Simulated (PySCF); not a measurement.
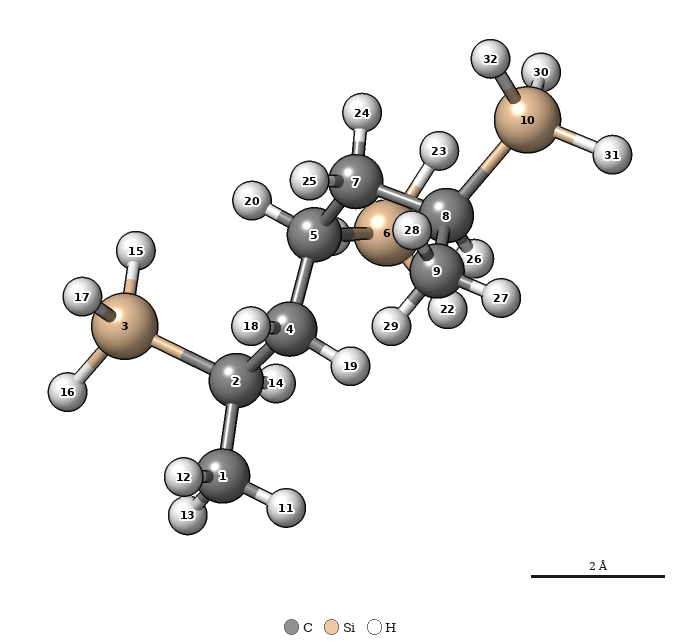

The structure (ball-and-stick view, seen at a tilt; atoms are numbered from 1 in the order of the input).

# NMR shielding calculation of C$_{7}$H$_{22}$Si$_{3}$

- system: C$_{7}$H$_{22}$Si$_{3}$
- method: GIAO PBE0/6-31G* NMR shielding, non-relativistic, gas phase (PySCF 2.14.0)

The geometry comes from this level: GFN2-xTB. Figures and captions count atoms from 1; the log counts them from 0 in places.

Input:
```
{"job": {"xc": "PBE0", "basis": "6-31G*", "kind": "nmr", "pop": false}, "charge": 0, "multiplicity": 1}
C      2.685078     0.305252    -2.469362
C      2.155454    -0.444249    -1.246066
Si     3.511895    -0.590636     0.090402
C      0.887812     0.245814    -0.739410
C      0.199110    -0.485364     0.412491
Si    -0.373988    -2.241718    -0.077462
C     -0.941863     0.345381     1.017308
C     -2.139996     0.598483     0.084758
C     -2.082995     1.991391    -0.543542
Si    -3.796791     0.349936     1.000265
H      1.924095     0.362213    -3.248229
H      2.969501     1.322215    -2.203292
H      3.557991    -0.193087    -2.885806
H      1.877823    -1.453445    -1.573416
H      3.231255    -1.689206     1.017145
H      4.794672    -0.854408    -0.566890
H      3.604096     0.671596     0.829590
H      1.148415     1.260790    -0.417501
H      0.186843     0.339963    -1.574900
H      0.944506    -0.596792     1.211245
H      0.728080    -3.192791     0.093103
H     -0.810390    -2.282994    -1.477148
H     -1.486004    -2.650724     0.782811
H     -1.277692    -0.175650     1.919366
H     -0.546659     1.311917     1.346516
H     -2.094328    -0.132788    -0.729643
H     -2.901730     2.127748    -1.248168
H     -2.167978     2.760396     0.222845
H     -1.148614     2.152549    -1.077837
H     -3.875247    -1.025864     1.494401
H     -4.910143     0.616190     0.086625
H     -3.867426     1.279486     2.131139
```

The first line tells a small driver script what to run in PySCF; the rest is the geometry in Å.

Hardware: 1 CPU thread, shared host.

Command:
```bash
OMP_NUM_THREADS=1 python <driver script> task.json out
```

Log:
```
coarse grid: 26120 points
cycle   1  E = -1147.6951798301  dE =  4.655e-01  |g| = 4.988e-01  |ddm| = 4.600e+00
cycle   2  E = -1147.6673224689  dE =  2.786e-02  |g| = 5.927e-01  |ddm| = 1.158e+00
cycle   3  E = -1147.7643359108  dE = -9.701e-02  |g| = 4.925e-02  |ddm| = 6.895e-01
cycle   4  E = -1147.7648701135  dE = -5.342e-04  |g| = 2.545e-02  |ddm| = 8.645e-02
cycle   5  E = -1147.7650331409  dE = -1.630e-04  |g| = 4.727e-03  |ddm| = 2.757e-02
cycle   6  E = -1147.7650388663  dE = -5.725e-06  |g| = 1.030e-03  |ddm| = 6.391e-03
final grid: 232424 points
cycle   7  E = -1147.6570043481  dE = -6.919e-05  |g| = 1.082e-02  |ddm| = 4.151e-02
cycle   8  E = -1147.6569880334  dE =  1.631e-05  |g| = 1.333e-02  |ddm| = 2.475e-02
cycle   9  E = -1147.6570365459  dE = -4.851e-05  |g| = 8.155e-04  |ddm| = 1.430e-02
cycle  10  E = -1147.6570367217  dE = -1.758e-07  |g| = 2.120e-04  |ddm| = 1.239e-03
cycle  11  E = -1147.6570367321  dE = -1.044e-08  |g| = 6.368e-05  |ddm| = 2.322e-04
cycle  12  E = -1147.6570367332  dE = -1.033e-09  |g| = 1.469e-05  |ddm| = 8.885e-05
cycle  13  E = -1147.6570367332  dE = -6.207e-11  |g| = 4.731e-06  |ddm| = 2.219e-05
```

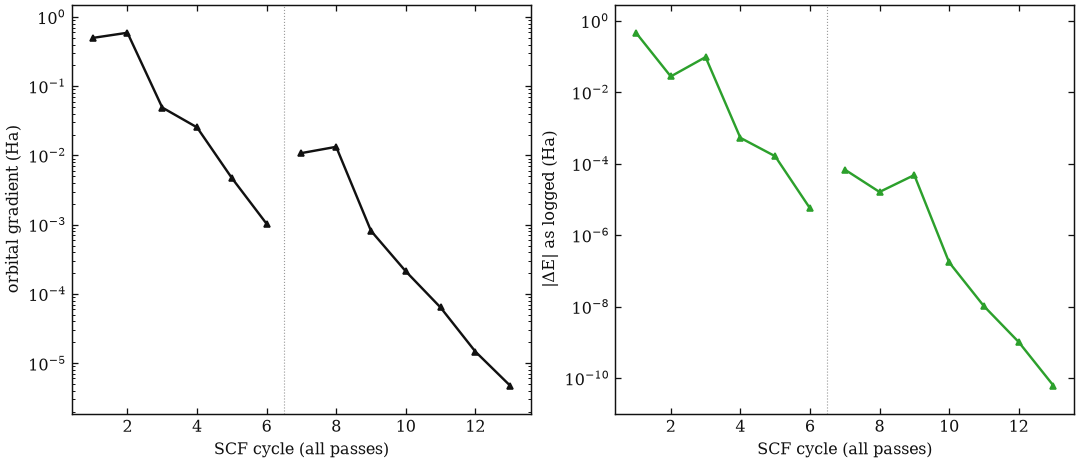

Convergence of the self-consistent field: orbital gradient and size of the energy change against the SCF cycle. The dotted line marks the change from a coarse to the final integration grid. The first 6 cycles use a coarse grid, the final grid takes over at cycle 7, and the field converges after 13 cycles in all.

```
converged SCF energy = -1147.6570367332

GIAO shielding tensors (ppm)
atom      isotropic    diamagn.    paramagn.     s11        s22        s33       span
  0 C      174.405     246.716     -72.311    155.979    172.039    195.197     39.218
  1 C      177.487     245.152     -67.665    168.053    176.223    188.187     20.134
  2 Si     446.230     883.243    -437.013    408.057    433.024    497.609     89.552
  3 C      154.255     249.120     -94.865    137.784    154.373    170.607     32.823
  4 C      168.795     245.462     -76.667    158.412    163.800    184.173     25.760
  5 Si     448.905     885.204    -436.299    409.960    443.351    493.404     83.445
  6 C      157.916     246.989     -89.073    147.299    159.227    167.223     19.924
  7 C      180.465     245.682     -65.217    167.280    182.244    191.871     24.592
  8 C      174.435     248.956     -74.520    159.319    169.786    194.201     34.881
  9 Si     444.820     883.360    -438.540    408.956    426.646    498.858     89.903
 10 H       31.131      30.202       0.928     26.337     29.831     37.224     10.888
 11 H       31.293      30.206       1.087     27.950     29.050     36.880      8.930
 12 H       31.044      29.509       1.535     25.926     28.893     38.312     12.386
 13 H       31.239      32.533      -1.294     26.259     31.772     35.687      9.428
 14 H       28.160      31.591      -3.431     23.914     27.729     32.837      8.923
 15 H       28.455      29.995      -1.540     24.758     26.440     34.167      9.409
 16 H       28.563      31.521      -2.958     25.121     27.296     33.271      8.149
 17 H       30.638      35.842      -5.204     26.036     32.540     33.338      7.301
 18 H       30.173      35.853      -5.680     25.281     31.178     34.061      8.780
 19 H       30.898      35.241      -4.343     25.447     30.475     36.772     11.325
 20 H       28.245      32.333      -4.088     24.010     27.392     33.332      9.323
 21 H       28.369      32.852      -4.483     26.083     26.388     32.636      6.553
 22 H       28.341      32.796      -4.455     24.029     27.641     33.354      9.326
 23 H       30.258      35.045      -4.787     24.687     31.524     34.562      9.876
 24 H       30.776      34.767      -3.991     26.393     31.454     34.481      8.088
 25 H       31.306      33.971      -2.665     27.058     31.440     35.421      8.363
 26 H       31.191      31.383      -0.192     26.362     28.790     38.422     12.059
 27 H       31.398      31.984      -0.586     27.738     29.360     37.095      9.357
 28 H       30.879      32.604      -1.725     24.640     32.387     35.609     10.969
 29 H       28.270      30.899      -2.629     24.040     27.643     33.126      9.086
 30 H       28.366      29.783      -1.417     24.667     26.166     34.267      9.600
 31 H       28.541      30.413      -1.871     25.311     26.779     33.534      8.223
```

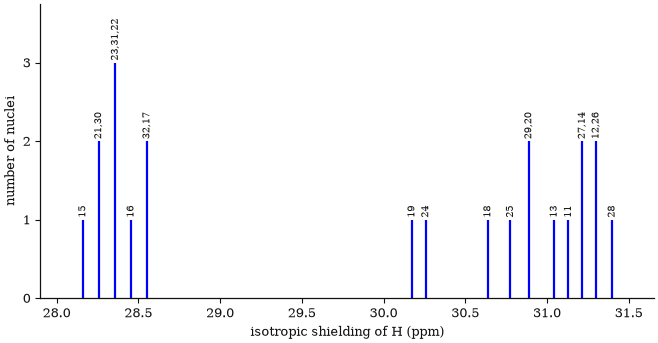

Isotropic shieldings of the hydrogen nuclei in this fixed geometry, labelled by atom number; shielding grows to the right, so chemical shift grows to the left. The least shielded is H15 (28.2 ppm), the most shielded H28 (31.4 ppm).

Results in brief:

```tsv
quantity	value
outcome	converged
total energy	−1147.657037 hartree
HOMO	−7.81 eV
LUMO	1.02 eV
dipole moment	1.01 D
isotropic shielding, C	154.3 to 180.5 ppm
isotropic shielding, Si	444.8 to 448.9 ppm
isotropic shielding, H	28.2 to 31.4 ppm
wall time	82 s
peak memory	1.2 GiB
```

Hardware: one thread of Arm Neoverse N1. The machine was shared with other jobs.
